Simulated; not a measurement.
## Geometry relaxation, with input and output: C$_{2}$H$_{6}$B (charge +1)

System: C$_{2}$H$_{6}$B, charge +1.
Method: B3LYP/def2-SVP, RKS.

The geometry comes from this level: PBE0-D4/def2-TZVP. Figures and captions count atoms from 1; the log counts them from 0 in places.

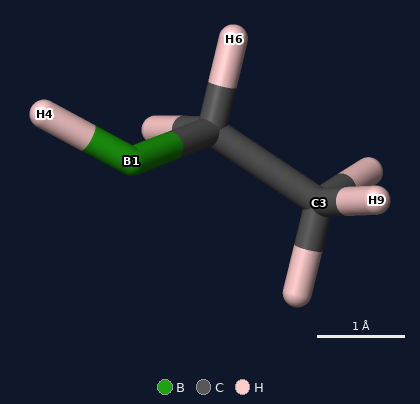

**Figure 1.** The structure as given in the input (stick view, seen at a tilt; atoms are numbered from 1 in the order of the input).

**Input**
```yaml
crystal:
  periodic: [false, false, false]
  atoms:
    - {symbol: B, position_ang: [-1.415300, 0.517300, -0.623600]}
    - {symbol: C, position_ang: [0.077500, 0.346900, -0.300600]}
    - {symbol: C, position_ang: [0.504700, -0.731500, 0.688600]}
    - {symbol: H, position_ang: [-1.915600, 1.307200, -1.370300]}
    - {symbol: H, position_ang: [0.580700, 0.211000, -1.273200]}
    - {symbol: H, position_ang: [0.428600, 1.341200, 0.024500]}
    - {symbol: H, position_ang: [1.588300, -0.746200, 0.828800]}
    - {symbol: H, position_ang: [0.197300, -1.721000, 0.344100]}
    - {symbol: H, position_ang: [0.042200, -0.571000, 1.664600]}
basis:
  gaussian:
    orbitals: def2-SVP
total_charge: 1
hamiltonian:
  xc: {name: B3LYP}
relax: {}
```

Run on 1 thread of Arm Neoverse V2, 24 GiB of memory available, shared host.

Command:
```bash
dft run molecule.yaml --threads 1 --pin off --max-ram 3480MiB --events-out events.jsonl --progress --plain --runs-dir runs
```

**Log**
```
The last accepted step is kept in runs//last_step.txt (removed where the run ends without a failure and the disk answers)
Functional definition: B3LYP
  name "B3LYP"
  parameter a0 = 0.2
  parameter ax = 0.72
  parameter ac = 0.81
  exchange = (1 - a0 - ax)*slater_x + ax*b88_x + a0*exact_x
  correlation = (1 - ac)*vwn_rpa_c + ac*lyp_c
823 factors; integrals over basis functions are off by at most 3.3e-4 eV
mean field evaluation 1: about -2821.8638 eV, gradient 7.4e1 eV
mean field evaluation 2: about -2757.1937 eV, gradient 1.5e2 eV
mean field evaluation 4: about -2835.7361 eV, gradient 6.2e0 eV
mean field evaluation 8: about -2835.8530 eV, gradient 1.4e-1 eV
mean field -2835.85301976 eV, -104.2156762659 hartree, gradient 2.5e-5 eV, S^2 0.000000; 0 other end points of the search recorded, 0 dependent functions left out
the calculation of the forces begins
reference -2835.85325096 eV, -104.2156847625 hartree; 11, 11 occupied and 61, 61 virtual orbitals, 823 factors
relax step   1: F+E_penalty+E_count = -2835.85301976 eV  Δ(F+E_penalty+E_count) = +0.000e0 eV  max|allowed force component| = 3.661e0 eV/Å  Δτ_max = 0.0000 Å  (24 SCF iters, accepted)
these checks for a lower state are left out or cut short: starts, cluster_reference, orbital_swaps, neighbouring_geometries, increment
823 factors; integrals over basis functions are off by at most 3.4e-4 eV
mean field evaluation 16: about -2836.4675 eV, gradient 6.1e0 eV
mean field -2836.61926406 eV, -104.2438352246 hartree, gradient 2.6e-5 eV, S^2 0.000000; 0 other end points of the search recorded, 0 dependent functions left out
the calculation of the forces begins
reference -2836.61949720 eV, -104.2438437923 hartree; 11, 11 occupied and 61, 61 virtual orbitals, 823 factors
relax step   2: F+E_penalty+E_count = -2836.61926406 eV  Δ(F+E_penalty+E_count) = -7.662e-1 eV  max|allowed force component| = 1.534e0 eV/Å  Δτ_max = 0.1949 Å  (27 SCF iters, accepted)
these checks for a lower state are left out or cut short: starts, cluster_reference, orbital_swaps, neighbouring_geometries, increment
823 factors; integrals over basis functions are off by at most 3.5e-4 eV
mean field -2836.81698903 eV, -104.2511014833 hartree, gradient 1.4e-5 eV, S^2 0.000000; 0 other end points of the search recorded, 0 dependent functions left out
the calculation of the forces begins
reference -2836.81722222 eV, -104.2511100528 hartree; 11, 11 occupied and 61, 61 virtual orbitals, 823 factors
relax step   3: F+E_penalty+E_count = -2836.81698903 eV  Δ(F+E_penalty+E_count) = -1.977e-1 eV  max|allowed force component| = 9.850e-1 eV/Å  Δτ_max = 0.1493 Å  (27 SCF iters, accepted)
these checks for a lower state are left out or cut short: starts, cluster_reference, orbital_swaps, neighbouring_geometries, increment
823 factors; integrals over basis functions are off by at most 3.5e-4 eV
mean field evaluation 32: about -2836.8543 eV, gradient 2.6e-2 eV
mean field -2836.85433912 eV, -104.2524740736 hartree, gradient 3.1e-5 eV, S^2 0.000000; 0 other end points of the search recorded, 0 dependent functions left out
the calculation of the forces begins
reference -2836.85457212 eV, -104.2524826363 hartree; 11, 11 occupied and 61, 61 virtual orbitals, 823 factors
relax step   4: F+E_penalty+E_count = -2836.85433912 eV  Δ(F+E_penalty+E_count) = -3.735e-2 eV  max|allowed force component| = 3.588e-1 eV/Å  Δτ_max = 0.0489 Å  (23 SCF iters, accepted)
these checks for a lower state are left out or cut short: starts, cluster_reference, orbital_swaps, neighbouring_geometries, increment
823 factors; integrals over basis functions are off by at most 3.5e-4 eV
mean field -2836.86588255 eV, -104.2528982871 hartree, gradient 4.2e-5 eV, S^2 0.000000; 0 other end points of the search recorded, 0 dependent functions left out
the calculation of the forces begins
reference -2836.86611514 eV, -104.2529068344 hartree; 11, 11 occupied and 61, 61 virtual orbitals, 823 factors
relax step   5: F+E_penalty+E_count = -2836.86588255 eV  Δ(F+E_penalty+E_count) = -1.154e-2 eV  max|allowed force component| = 1.693e-1 eV/Å  Δτ_max = 0.0537 Å  (23 SCF iters, accepted)
these checks for a lower state are left out or cut short: starts, cluster_reference, orbital_swaps, neighbouring_geometries, increment
823 factors; integrals over basis functions are off by at most 3.6e-4 eV
mean field -2836.86087557 eV, -104.2527142839 hartree, gradient 4.1e-5 eV, S^2 0.000000; 0 other end points of the search recorded, 0 dependent functions left out
the calculation of the forces begins
reference -2836.86110775 eV, -104.2527228164 hartree; 11, 11 occupied and 61, 61 virtual orbitals, 823 factors
relax step   6: F+E_penalty+E_count = -2836.86087557 eV  Δ(F+E_penalty+E_count) = +5.007e-3 eV  max|allowed force component| = 4.680e-1 eV/Å  Δτ_max = 0.0325 Å  (24 SCF iters, rejected (line search))
these checks for a lower state are left out or cut short: starts, cluster_reference, orbital_swaps, neighbouring_geometries, increment
823 factors; integrals over basis functions are off by at most 3.5e-4 eV
mean field -2836.86905493 eV, -104.2530148698 hartree, gradient 2.1e-5 eV, S^2 0.000000; 0 other end points of the search recorded, 0 dependent functions left out
the calculation of the forces begins
reference -2836.86928744 eV, -104.2530234143 hartree; 11, 11 occupied and 61, 61 virtual orbitals, 823 factors
relax step   7: F+E_penalty+E_count = -2836.86905493 eV  Δ(F+E_penalty+E_count) = -3.172e-3 eV  max|allowed force component| = 5.351e-2 eV/Å  Δτ_max = 0.0158 Å  (24 SCF iters, accepted)
these checks for a lower state are left out or cut short: starts, cluster_reference, orbital_swaps, neighbouring_geometries, increment
823 factors; integrals over basis functions are off by at most 3.5e-4 eV
mean field -2836.87691924 eV, -104.2533038780 hartree, gradient 1.1e-5 eV, S^2 0.000000; 0 other end points of the search recorded, 0 dependent functions left out
the calculation of the forces begins
reference -2836.87715196 eV, -104.2533124303 hartree; 11, 11 occupied and 61, 61 virtual orbitals, 823 factors
relax step   8: F+E_penalty+E_count = -2836.87691924 eV  Δ(F+E_penalty+E_count) = -7.864e-3 eV  max|allowed force component| = 7.826e-2 eV/Å  Δτ_max = 0.1000 Å  (27 SCF iters, accepted)
these checks for a lower state are left out or cut short: starts, cluster_reference, orbital_swaps, neighbouring_geometries, increment
823 factors; integrals over basis functions are off by at most 3.5e-4 eV
mean field -2836.87906066 eV, -104.2533825734 hartree, gradient 4.6e-5 eV, S^2 0.000000; 0 other end points of the search recorded, 0 dependent functions left out
the calculation of the forces begins
reference -2836.87929286 eV, -104.2533911067 hartree; 11, 11 occupied and 61, 61 virtual orbitals, 823 factors
relax step   9: F+E_penalty+E_count = -2836.87906066 eV  Δ(F+E_penalty+E_count) = -2.141e-3 eV  max|allowed force component| = 5.045e-2 eV/Å  Δτ_max = 0.0577 Å  (23 SCF iters, accepted)
these checks for a lower state are left out or cut short: starts, cluster_reference, orbital_swaps, neighbouring_geometries, increment
823 factors; integrals over basis functions are off by at most 3.5e-4 eV
mean field evaluation 64: about -2836.8793 eV, gradient 2.3e-3 eV
mean field -2836.87930176 eV, -104.2533914339 hartree, gradient 2.3e-5 eV, S^2 0.000000; 0 other end points of the search recorded, 0 dependent functions left out
the calculation of the forces begins
reference -2836.87953386 eV, -104.2533999632 hartree; 11, 11 occupied and 61, 61 virtual orbitals, 823 factors
relax step  10: F+E_penalty+E_count = -2836.87930176 eV  Δ(F+E_penalty+E_count) = -2.411e-4 eV  max|allowed force component| = 4.831e-3 eV/Å  Δτ_max = 0.0175 Å  (22 SCF iters, accepted)
```

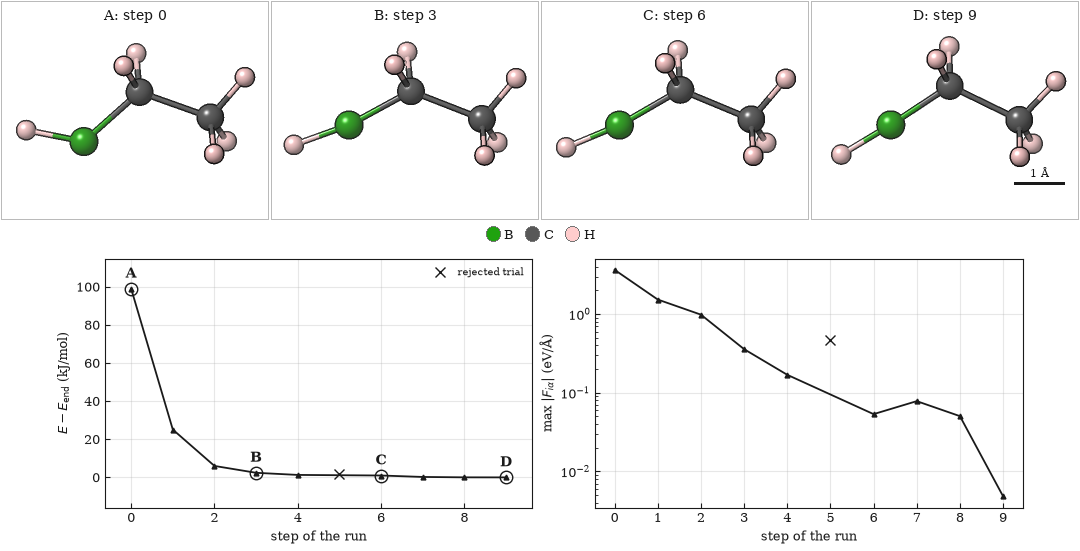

**Figure 2.** Frames of the relaxation (ball-and-stick view, seen at a tilt) above the curves, on which the letters mark them (the first geometry is step 0 here and step 1 in the log).

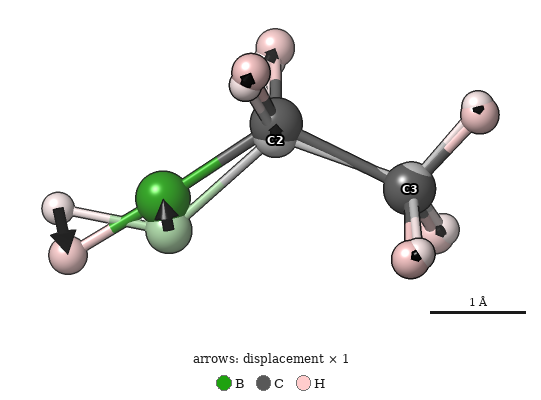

**Figure 3.** Start (faint) and end (solid) with the displacements as black arrows, at true length (ball-and-stick view, seen at a tilt). The two geometries are laid on each other by the best rigid fit. The energy falls by 99.0 kJ/mol in 9 geometry steps. The largest force component goes from 3.7 to 0.0048 eV/Å. The line search rejected the trial step at point 5 (counted from 0) and went back. The largest move after the best rigid fit is that of H4, 0.51 Å. By element the largest moves are H 0.51 Å, B 0.35 Å, C 0.13 Å. Distances before and after: B1–C2 1.537 → 1.458 Å, C2–C3 1.524 → 1.565 Å, C2–H5 1.103 → 1.120 Å, B1–H4 1.197 → 1.189 Å. Among the angles that change: C2–B1–H4 127.6° → 177.5°, C2–C3–H7 111.8° → 107.9°, H8–C3–H9 107.2° → 109.5°. (Atoms are counted from 1 in the order of the input.)

```
823 factors; integrals over basis functions are off by at most 3.5e-4 eV
mean field -2836.87930176 eV, -104.2533914339 hartree, gradient 2.3e-5 eV, S^2 0.000000; 1 other end points of the search recorded, 0 dependent functions left out
the calculation of the forces begins
reference -2836.87953386 eV, -104.2533999632 hartree; 11, 11 occupied and 61, 61 virtual orbitals, 823 factors
Total energy: -2836.87953386 eV, -104.2533999632 hartree
Atom 0 at    -1.170573     0.719299    -0.771098 Å, force    -0.002383     0.004168    -0.003909 eV/Å
Atom 1 at     0.184600     0.402953    -0.336789 Å, force     0.004831    -0.001146     0.001591 eV/Å
Atom 2 at     0.446534    -0.745114     0.693695 Å, force    -0.001980    -0.002105     0.001567 eV/Å
Atom 3 at    -2.256159     1.013968    -1.154927 Å, force     0.000514    -0.002748     0.002451 eV/Å
Atom 4 at     0.734219     0.226183    -1.296605 Å, force    -0.000403     0.001228     0.000484 eV/Å
Atom 5 at     0.578366     1.384133     0.033094 Å, force    -0.000203    -0.000345    -0.001329 eV/Å
Atom 6 at     1.528660    -0.801233     0.869451 Å, force    -0.001326     0.000634    -0.000714 eV/Å
Atom 7 at     0.100329    -1.709501     0.299702 Å, force     0.000572    -0.000555    -0.000881 eV/Å
Atom 8 at    -0.057577    -0.536789     1.646377 Å, force     0.000379     0.000870     0.000740 eV/Å
Dipole moment:    -0.508478     0.430430    -0.434427 e Å
```

**Trajectory as extended XYZ (Å, eV, eV/Å), 10 frames, from step=1 to step=10**
```
9
Properties=species:S:1:pos:R:3:forces:R:3 step=1 energy=-2835.85302
B    -1.4153    0.5173   -0.6236    3.6606   2.0203  -1.3329
C     0.0775    0.3469   -0.3006   -1.8991  -1.3671   0.9680
C     0.5047   -0.7315    0.6886    0.3924  -0.4592   0.4467
H    -1.9156    1.3072   -1.3703   -1.6404  -0.5570   0.2937
H     0.5807    0.2110   -1.2732   -0.2863  -0.1600  -0.6644
H     0.4286    1.3412    0.0245   -0.3872   0.5974   0.2054
H     1.5883   -0.7462    0.8288    0.1848   0.0611  -0.0321
H     0.1973   -1.7210    0.3441    0.0110  -0.2400  -0.1407
H     0.0422   -0.5710    1.6646   -0.0358   0.1046   0.2563
9
Properties=species:S:1:pos:R:3:forces:R:3 step=2 energy=-2836.61926
B    -1.3084    0.6461   -0.7234    1.4697   1.1514  -0.8311
C     0.0935    0.3229   -0.2778   -1.5336  -0.2911   0.0738
C     0.5208   -0.7617    0.7168    0.0208  -0.2184   0.1927
H    -2.0890    1.3162   -1.3984    0.0160  -0.8740   0.7632
H     0.5711    0.1856   -1.2762   -0.0022  -0.0125  -0.2766
H     0.4158    1.3394    0.0486   -0.0400   0.2699   0.0477
H     1.6091   -0.7574    0.8409    0.0746   0.0510  -0.0359
H     0.2163   -1.7513    0.3571    0.0041  -0.0872  -0.0233
H     0.0592   -0.5860    1.6953   -0.0093   0.0108   0.0895
9
Properties=species:S:1:pos:R:3:forces:R:3 step=3 energy=-2836.81699
B    -1.1949    0.7253   -0.7792   -0.9850   0.5693  -0.6110
C     0.1096    0.3297   -0.2818   -0.2423   0.0510  -0.0727
C     0.5013   -0.7705    0.7222    0.0870  -0.1127   0.1083
H    -2.1827    1.2295   -1.3339    0.8966  -0.5641   0.5962
H     0.5956    0.1920   -1.2879    0.1418   0.0129  -0.0171
H     0.4392    1.3546    0.0471    0.1388   0.0349   0.0083
H     1.5919   -0.7632    0.8440   -0.0089  -0.0191   0.0156
H     0.1932   -1.7581    0.3527   -0.0156   0.0256  -0.0004
H     0.0351   -0.5853    1.6996   -0.0124   0.0024  -0.0271
9
Properties=species:S:1:pos:R:3:forces:R:3 step=4 energy=-2836.85434
B    -1.1949    0.7366   -0.7890   -0.3418   0.1134  -0.1385
C     0.1105    0.3375   -0.2885   -0.0938   0.1834  -0.1708
C     0.4960   -0.7676    0.7191   -0.0288  -0.0988   0.0826
H    -2.1874    1.1925   -1.3022    0.3588  -0.2047   0.2202
H     0.6153    0.2004   -1.2873    0.0681  -0.0081   0.0231
H     0.4596    1.3576    0.0414    0.0691  -0.0160   0.0140
H     1.5856   -0.7716    0.8504   -0.0119   0.0213  -0.0200
H     0.1808   -1.7516    0.3468   -0.0103   0.0084  -0.0011
H     0.0228   -0.5800    1.6922   -0.0093   0.0012  -0.0094
9
Properties=species:S:1:pos:R:3:forces:R:3 step=5 energy=-2836.86588
B    -1.1915    0.7338   -0.7861    0.0141  -0.0451   0.0408
C     0.1202    0.3498   -0.2980    0.0909   0.1693  -0.1367
C     0.4846   -0.7637    0.7143   -0.0348  -0.0630   0.0508
H    -2.1903    1.1519   -1.2672   -0.0949   0.0082  -0.0182
H     0.6399    0.2082   -1.2889    0.0110  -0.0188   0.0520
H     0.4845    1.3631    0.0372    0.0156  -0.0525   0.0133
H     1.5733   -0.7732    0.8504   -0.0049  -0.0034   0.0024
H     0.1627   -1.7438    0.3379    0.0012   0.0043  -0.0004
H     0.0049   -0.5721    1.6833    0.0017   0.0011  -0.0040
9
Properties=species:S:1:pos:R:3:forces:R:3 step=6 energy=-2836.86088 accepted=F
B    -1.1924    0.7327   -0.7853   -0.0447   0.0527  -0.0510
C     0.1317    0.3733   -0.3172    0.0641  -0.4680   0.4151
C     0.4759   -0.7712    0.7199    0.0187   0.3379  -0.2921
H    -2.2024    1.1367   -1.2555   -0.1194  -0.0311   0.0130
H     0.6543    0.2163   -1.2953    0.0999  -0.0418  -0.0558
H     0.4987    1.3723    0.0321    0.0861   0.0603   0.0615
H     1.5660   -0.7767    0.8525   -0.0332  -0.0166   0.0106
H     0.1574   -1.7517    0.3418   -0.0357   0.0524  -0.0517
H    -0.0007   -0.5777    1.6900   -0.0359   0.0542  -0.0496
9
Properties=species:S:1:pos:R:3:forces:R:3 step=7 energy=-2836.86906
B    -1.1921    0.7323   -0.7849    0.0008  -0.0062   0.0055
C     0.1268    0.3579   -0.3044    0.0457   0.0211  -0.0130
C     0.4811   -0.7635    0.7137   -0.0304   0.0205  -0.0214
H    -2.2001    1.1419   -1.2597   -0.0535  -0.0220   0.0129
H     0.6501    0.2077   -1.2887    0.0311  -0.0069   0.0081
H     0.4944    1.3640    0.0391    0.0309  -0.0054   0.0099
H     1.5697   -0.7751    0.8515   -0.0094  -0.0058   0.0039
H     0.1583   -1.7420    0.3349   -0.0076   0.0021  -0.0031
H     0.0003   -0.5694    1.6814   -0.0076   0.0025  -0.0027
9
Properties=species:S:1:pos:R:3:forces:R:3 step=8 energy=-2836.87692
B    -1.1832    0.7244   -0.7771    0.0783  -0.0011   0.0102
C     0.1610    0.3847   -0.3236    0.0075   0.0550  -0.0469
C     0.4617   -0.7530    0.7023    0.0463  -0.0235   0.0259
H    -2.2384    1.0701   -1.2017   -0.0068  -0.0232   0.0194
H     0.7010    0.2200   -1.2958   -0.0248   0.0020   0.0605
H     0.5451    1.3786    0.0346   -0.0163  -0.0621  -0.0131
H     1.5484   -0.7953    0.8667   -0.0783   0.0247  -0.0307
H     0.1254   -1.7245    0.3150   -0.0049   0.0281   0.0034
H    -0.0326   -0.5511    1.6625   -0.0011   0.0002  -0.0287
9
Properties=species:S:1:pos:R:3:forces:R:3 step=9 energy=-2836.87906
B    -1.1721    0.7213   -0.7730    0.0006  -0.0075   0.0066
C     0.1798    0.3984   -0.3334   -0.0153   0.0073  -0.0082
C     0.4515   -0.7470    0.6959   -0.0505   0.0014  -0.0071
H    -2.2516    1.0269   -1.1657    0.0021  -0.0025   0.0024
H     0.7251    0.2225   -1.2965    0.0105   0.0134   0.0083
H     0.5690    1.3825    0.0355    0.0129  -0.0050  -0.0128
H     1.5335   -0.7987    0.8679    0.0229  -0.0039   0.0061
H     0.1055   -1.7119    0.3033    0.0089  -0.0060  -0.0025
H    -0.0523   -0.5401    1.6490    0.0078   0.0026   0.0074
9
Properties=species:S:1:pos:R:3:forces:R:3 step=10 energy=-2836.87930
B    -1.1706    0.7193   -0.7711   -0.0024   0.0042  -0.0039
C     0.1846    0.4030   -0.3368    0.0048  -0.0011   0.0016
C     0.4465   -0.7451    0.6937   -0.0020  -0.0021   0.0016
H    -2.2562    1.0140   -1.1549    0.0005  -0.0027   0.0025
H     0.7342    0.2262   -1.2966   -0.0004   0.0012   0.0005
H     0.5784    1.3841    0.0331   -0.0002  -0.0003  -0.0013
H     1.5287   -0.8012    0.8695   -0.0013   0.0006  -0.0007
H     0.1003   -1.7095    0.2997    0.0006  -0.0006  -0.0009
H    -0.0576   -0.5368    1.6464    0.0004   0.0009   0.0007
```

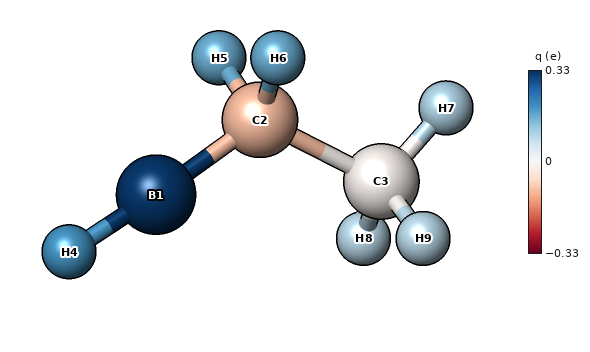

**Figure 4.** Mulliken charges, as the colour of each atom (ball-and-stick view, seen at a tilt; atoms are numbered from 1 in the order of the input). By element: B +0.32, C −0.10 to −0.01 and H +0.09 to +0.19 e.

**Results in brief**

```json
{"quantity": "outcome", "value": "converged"}
{"quantity": "total energy", "value": "−104.253400 hartree"}
{"quantity": "basis functions", "value": "72"}
{"quantity": "largest force", "value": "0.006 eV/Å"}
{"quantity": "SCF solution under orbital rotations", "value": "stable"}
{"quantity": "wall time", "value": "18 s"}
{"quantity": "peak memory", "value": "0.11 GiB"}
```
